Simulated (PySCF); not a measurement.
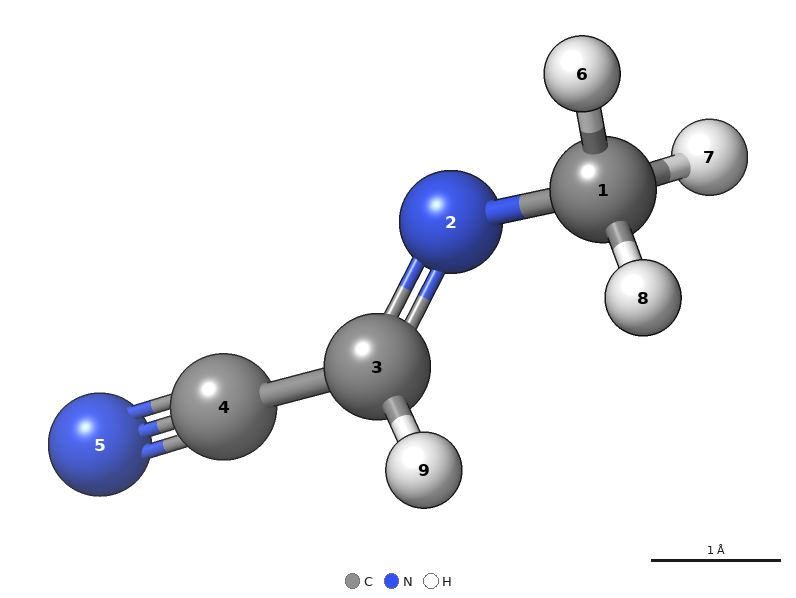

The view is orthographic, and the bar gives the scale. The computed structure is the end point of a PBE0-D3(BJ)/def2-SVP optimisation. No frequency run is at hand to confirm it as a minimum.

Give an XYZ file in the frame of the picture: x to the right, y up, z towards the viewer, origin at the mean of the atomic positions.

```xyz
9
C3H4N2
C    1.13   0.80   0.46
N   -0.05   0.54  -0.31
C   -0.62  -0.58  -0.18
C   -1.81  -0.89  -0.93
N   -2.77  -1.18  -1.51
H    0.97   1.69   1.08
H    1.96   1.05  -0.22
H    1.44  -0.04   1.11
H   -0.26  -1.38   0.49
```

Cost: the PBE0-D3(BJ)/def2-SVP geometry optimisation behind this (9 atoms in its input) took 6.4 s of wall time on one thread (processor not recorded).
